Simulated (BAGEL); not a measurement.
# B2NH4Cl (SMILES BNBCl): HF/6-31G(d) (density fitting with qzvpp-jkfit, spherical functions)

Aim: the energy change on altering one bond length of B2NH4Cl at HF/6-31G* (density fitting with qzvpp-jkfit, spherical functions), from 2 runs. 

Program for the calculation: BAGEL 1.2.2.

1 further run of the same task is left out (set aside as unsound or not needed).

## 1. Starting point

B2NH4Cl: 8 atoms, total charge 0, spin state singlet. As SMILES, `BNBCl`. The shape is that of a GFN2-xTB optimisation. This is one conformer, not always the lowest.

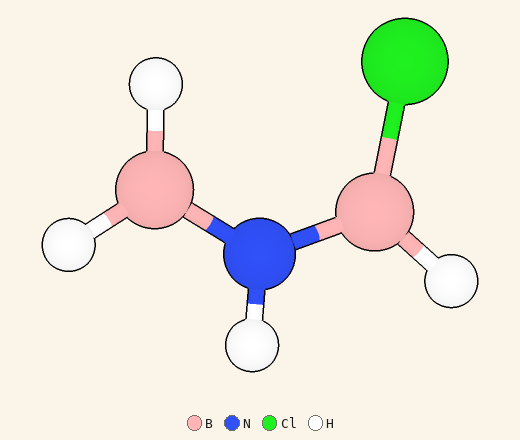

Viewed from a chosen angle; boron pink, nitrogen blue, chlorine green, hydrogen white.

## 2. A single-point energy at HF/6-31G(d) (density fitting with qzvpp-jkfit, spherical functions)

calc.json reads:

```json
{ "bagel": [

{
  "title": "molecule",
  "basis": "6-31gs.json",
  "df_basis": "qzvpp-jkfit",
  "angstrom": "true",
  "geometry": [
    { "atom": "B", "xyz": [       0.119760,       1.186110,      -0.529060 ] },
    { "atom": "N", "xyz": [      -0.027290,       0.190150,       0.463460 ] },
    { "atom": "B", "xyz": [      -0.107510,      -1.219800,       0.350540 ] },
    { "atom": "Cl", "xyz": [      -0.030010,      -1.983590,      -1.167180 ] },
    { "atom": "H", "xyz": [       0.193210,       0.874390,      -1.651160 ] },
    { "atom": "H", "xyz": [       0.164800,       2.305620,      -0.191760 ] },
    { "atom": "H", "xyz": [      -0.084540,       0.530670,       1.413790 ] },
    { "atom": "H", "xyz": [      -0.228410,      -1.883540,       1.311370 ] }
  ]
},

{
  "title": "hf"
},

{
  "title": "print",
  "file": "orbitals.molden",
  "orbitals": "true"
}

]}
```

The basis set 6-31G* is read from a file made from the Basis Set Exchange's data (not shown).

Run with:

```
$ BAGEL_NUM_THREADS=1 BAGEL calc.json > calc.out
```

Log:

```text
* using 1 threads per process

  ===============================================================
  ===============================================================

  *** Geometry ***

  { "atom" : "B", "xyz" : [      0.226314,      2.241423,     -0.999779 ] },
  { "atom" : "N", "xyz" : [     -0.051571,      0.359331,      0.875812 ] },
  { "atom" : "B", "xyz" : [     -0.203164,     -2.305088,      0.662425 ] },
  { "atom" : "Cl", "xyz" : [     -0.056711,     -3.748442,     -2.205651 ] },
  { "atom" : "H", "xyz" : [      0.365114,      1.652358,     -3.120240 ] },
  { "atom" : "H", "xyz" : [      0.311427,      4.356990,     -0.362374 ] },
  { "atom" : "H", "xyz" : [     -0.159757,      1.002821,      2.671676 ] },
  { "atom" : "H", "xyz" : [     -0.431632,     -3.559375,      2.478130 ] },

  Number of auxiliary basis functions:      427

  Since a DF basis is specified, we compute 2- and 3-index integrals:
    o Being stored without compression. Storage requirement is 0.016 GB

  Number of basis functions:       68
  Number of electrons      :       38

    * METHOD: MOLECULE                             0.12

  *** RHF ***

  === Nuclear Repulsion ===
   127.5774278340

      * DIIS with orbital gradients will be used.

  === RHF iteration (6-31gs.json) ===
      0       -565.58560952          0.02038793           0.03
      1       -565.69458680          0.01146798           0.03
      2       -565.73063660          0.00174250           0.03
      3       -565.73204486          0.00025068           0.03
      4       -565.73208286          0.00007154           0.03
      5       -565.73208659          0.00002100           0.03
      6       -565.73208695          0.00000747           0.03
      7       -565.73208700          0.00000173           0.03
      8       -565.73208700          0.00000037           0.03
      9       -565.73208700          0.00000010           0.03
     10       -565.73208700          0.00000004           0.03
     11       -565.73208700          0.00000001           0.03
     12       -565.73208700          0.00000000           0.02
    * SCF iteration converged.

    * Permanent dipole moment:
           (    0.039451,    -0.387337,    -0.765846) a.u.

    * METHOD: HF                                   0.42

    * METHOD: PRINT                                0.01

  ===============================================================
```

Wall time 0.88 s (1 thread of Intel Xeon 6975P-C (Granite Rapids), shared host); peak memory 0.087 GiB.

## 3. The distorted shape, same level

hf.json reads:

```json
{ "bagel" : [

{
  "title" : "molecule",
  "basis" : "6-31gs.json",
  "df_basis" : "qzvpp-jkfit",
  "angstrom" : true,
  "geometry" : [
    { "atom" : "B", "xyz" : [    0.137891,    1.285647,   -0.673150 ] },
    { "atom" : "N", "xyz" : [   -0.009159,    0.289687,    0.319370 ] },
    { "atom" : "B", "xyz" : [   -0.089379,   -1.120263,    0.206450 ] },
    { "atom" : "Cl", "xyz" : [   -0.011879,   -1.884053,   -1.311270 ] },
    { "atom" : "H", "xyz" : [    0.211341,    0.973927,   -1.795250 ] },
    { "atom" : "H", "xyz" : [    0.182931,    2.405157,   -0.335850 ] },
    { "atom" : "H", "xyz" : [   -0.066409,    0.630207,    1.269700 ] },
    { "atom" : "H", "xyz" : [   -0.228410,   -1.883540,    1.311370 ] }
  ]
},
{
  "title" : "hf",
  "charge" : 0
},
{
  "title" : "print",
  "file" : "orbitals.molden",
  "orbitals" : true
}

]}
```

The basis set 6-31G* is read from a file made from the Basis Set Exchange's data (not shown).

Run with:

```
$ BAGEL_NUM_THREADS=1 BAGEL hf.json > hf.out
```

Log:

```text
* using 1 threads per process

  ===============================================================
  ===============================================================

  *** Geometry ***

  { "atom" : "B", "xyz" : [      0.260576,      2.429521,     -1.272069 ] },
  { "atom" : "N", "xyz" : [     -0.017308,      0.547429,      0.603522 ] },
  { "atom" : "B", "xyz" : [     -0.168902,     -2.116990,      0.390134 ] },
  { "atom" : "Cl", "xyz" : [     -0.022448,     -3.560344,     -2.477941 ] },
  { "atom" : "H", "xyz" : [      0.399377,      1.840455,     -3.392531 ] },
  { "atom" : "H", "xyz" : [      0.345689,      4.545088,     -0.634665 ] },
  { "atom" : "H", "xyz" : [     -0.125495,      1.190919,      2.399385 ] },
  { "atom" : "H", "xyz" : [     -0.431632,     -3.559375,      2.478130 ] },

  Number of auxiliary basis functions:      427

  Since a DF basis is specified, we compute 2- and 3-index integrals:
    o Being stored without compression. Storage requirement is 0.016 GB

  Number of basis functions:       68
  Number of electrons      :       38

    * METHOD: MOLECULE                             0.17

  *** RHF ***

  === Nuclear Repulsion ===
   126.9351093217

      * DIIS with orbital gradients will be used.

  === RHF iteration (6-31gs.json) ===
      0       -565.57421895          0.02034639           0.03
      1       -565.68402383          0.01148768           0.03
      2       -565.72035643          0.00173985           0.03
      3       -565.72181125          0.00026269           0.03
      4       -565.72185279          0.00007593           0.03
      5       -565.72185698          0.00002230           0.03
      6       -565.72185738          0.00000790           0.03
      7       -565.72185743          0.00000183           0.03
      8       -565.72185744          0.00000042           0.03
      9       -565.72185744          0.00000011           0.03
     10       -565.72185744          0.00000005           0.03
     11       -565.72185744          0.00000001           0.03
     12       -565.72185744          0.00000000           0.03
    * SCF iteration converged.

    * Permanent dipole moment:
           (    0.026638,    -0.450325,    -0.659276) a.u.

    * METHOD: HF                                   0.47

    * METHOD: PRINT                                0.01

  ===============================================================
```

Wall time 1.1 s (1 thread of Intel Xeon 6975P-C (Granite Rapids), shared host); peak memory 0.083 GiB.

## 4. Summary of results

At HF/6-31G* (density fitting with qzvpp-jkfit, spherical functions):

| quantity | value |
| --- | --- |
| first shape: total energy | -565.73209 Eh |
| first shape: dipole moment | 2.18 D |
| first shape: HOMO energy | -12.05 eV |
| first shape: LUMO energy | 2.76 eV |
| first shape: HOMO–LUMO gap | 14.81 eV |
| distorted shape: total energy | -565.72186 Eh |
| distorted shape: dipole moment | 2.03 D |
| distorted shape: HOMO energy | -11.90 eV |
| distorted shape: LUMO energy | 2.70 eV |
| distorted shape: HOMO–LUMO gap | 14.59 eV |
| energy change with the B3–H8 bond stretched from 1.174 to 1.350 Å | 0.278 eV |

**Reading.** With the B3–H8 bond stretched from 1.174 to 1.350 Å the energy rises by 0.28 eV (6.4 kcal/mol). The first shape isn't relaxed at this level, so the change isn't measured from a minimum.
